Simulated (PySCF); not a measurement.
**Run report: C₆H₉N, excited-state calculation**

The run: excited-state calculation of C₆H₉N. Method and program: TDDFT OLYP/def2-SVPD, vertical, gas phase, core orbitals frozen in the response (PySCF 2.14.0).

The geometry comes from this level: GFN2-xTB. It belongs to a series of runs on one base structure; here: OLYP/def2-SVPD; 1 states; conv 1e-08.

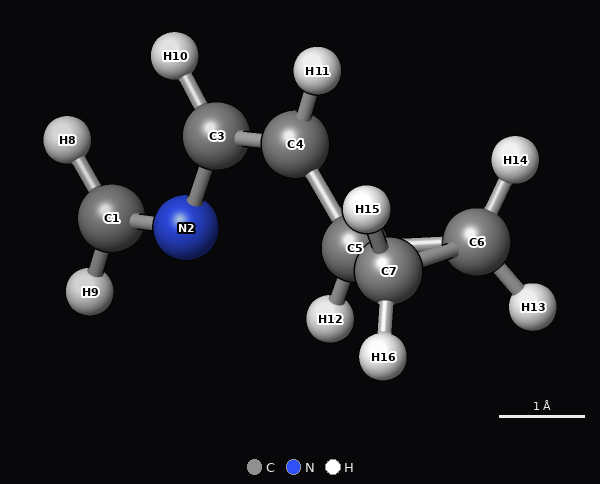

Figure 1. The structure (ball-and-stick view, seen at a tilt; atoms are numbered from 1 in the order of the input). Bond lengths as drawn: C–C 1.34 to 1.51 Å, C–H 1.08 to 1.10 Å and C–N 1.26 to 1.38 Å.

**Summary**

- outcome: converged
- total energy: −288.433241 hartree
- HOMO: −5.42 eV
- LUMO: −1.82 eV
- dipole moment: 0.68 D
- mean polarisability: 90.23 a.u.
- lowest singlet excitation: 4.02 eV
- hardware: 1 CPU thread, shared host
- wall time: 30 s
- peak memory: 0.63 GiB

Settings chosen away from the usual ones: OLYP/def2-SVPD; 1 states; conv 1e-08.

**Input file**
```
{"job": {"kind": "uv", "xc": "OLYP", "basis": "def2-SVPD", "nstates": 1, "ntriplets": 2, "tda": false, "scf": {"conv": 1e-08}}, "charge": 0, "multiplicity": 1}
C      3.213034     0.091406    -0.334981
N      1.961379     0.156928    -0.197385
C      1.322520    -0.641333     0.723425
C     -0.005008    -0.586936     0.883066
C     -0.884564     0.297269     0.122239
C     -2.272704    -0.174250    -0.239194
C     -2.102140     0.885029     0.794375
H      3.863004    -0.576973     0.242198
H      3.684845     0.729958    -1.066160
H      1.927407    -1.325222     1.324331
H     -0.475155    -1.228284     1.616221
H     -0.361855     0.914315    -0.595152
H     -2.658948     0.101801    -1.208210
H     -2.568426    -1.160871     0.084694
H     -2.281816     0.625181     1.826575
H     -2.369174     1.900923     0.547515
```

The first line tells a small driver script what to run in PySCF; the rest is the geometry in Å.

Run as:
```bash
OMP_NUM_THREADS=1 python <driver script> task.json out
```

**What the program printed**
```
final grid: 126592 points
cycle   1  E = -288.3567639590  dE =  7.405e-01  |g| = 4.929e-01  |ddm| = 7.688e+00
cycle   2  E = -288.1681865447  dE =  1.886e-01  |g| = 9.469e-01  |ddm| = 4.014e+00
cycle   3  E = -288.4125262148  dE = -2.443e-01  |g| = 2.695e-01  |ddm| = 2.724e+00
cycle   4  E = -288.4325489819  dE = -2.002e-02  |g| = 5.093e-02  |ddm| = 4.876e-01
cycle   5  E = -288.4330993368  dE = -5.504e-04  |g| = 2.340e-02  |ddm| = 1.636e-01
cycle   6  E = -288.4332202895  dE = -1.210e-04  |g| = 8.545e-03  |ddm| = 6.060e-02
cycle   7  E = -288.4332356761  dE = -1.539e-05  |g| = 4.169e-03  |ddm| = 3.368e-02
cycle   8  E = -288.4332404366  dE = -4.760e-06  |g| = 5.085e-04  |ddm| = 9.989e-03
cycle   9  E = -288.4332404849  dE = -4.827e-08  |g| = 2.835e-04  |ddm| = 1.771e-03
cycle  10  E = -288.4332405051  dE = -2.025e-08  |g| = 4.149e-05  |ddm| = 6.403e-04
cycle  11  E = -288.4332405056  dE = -4.298e-10  |g| = 1.680e-05  |ddm| = 2.105e-04
converged SCF energy = -288.4332405056

Static polarisability (au): isotropic 90.231, principal 58.865 72.169 139.658

Singlet excitations
state   eV       nm        f      main configurations
  1   4.0246    308.1   0.00036   H-1->L 0.99

Triplet excitations (Tamm-Dancoff, eV): 3.0454 3.6280
```

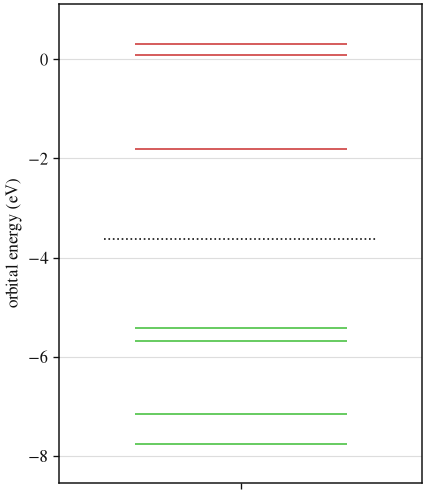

Figure 2. Orbital energies near the frontier; the dotted line parts filled from empty levels, and levels within 0.02 eV of each other stand side by side. Highest filled −5.42 eV, lowest empty −1.82 eV, 3.60 eV apart.

Hardware: one thread of Arm Neoverse V1. The machine was shared with other jobs.
